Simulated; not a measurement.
# Layer-resolved density of states of two layers of silicene

The density of states of two layers of silicene, projected onto the atoms of each layer (LDA, 18 × 18 k-points in the plane). Symbols along the top name the layers, the dashed line is the Fermi level. The brightest or darkest 1 % of values share one colour.

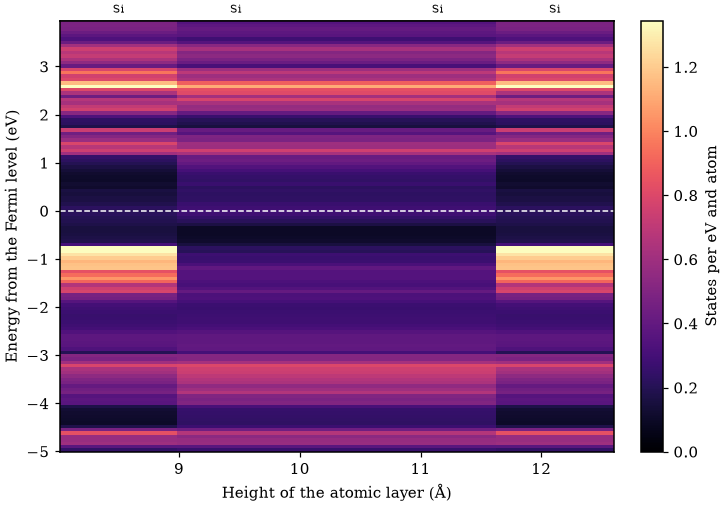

Within 1 eV of the Fermi level the Si layers at 8.5 and 12.1 Å have the most states, 0.33 per eV and atom, and the Si layers at 9.5 and 11.1 Å the fewest, 0.23.

Values given without a source come from calculations.

Cost of the run (SCF and DOS, LDA, Si, 4 atoms, k-mesh 18×18×1, cutoff 420 eV): 23 s of wall time on 2 threads of Arm Neoverse N1, shared host.
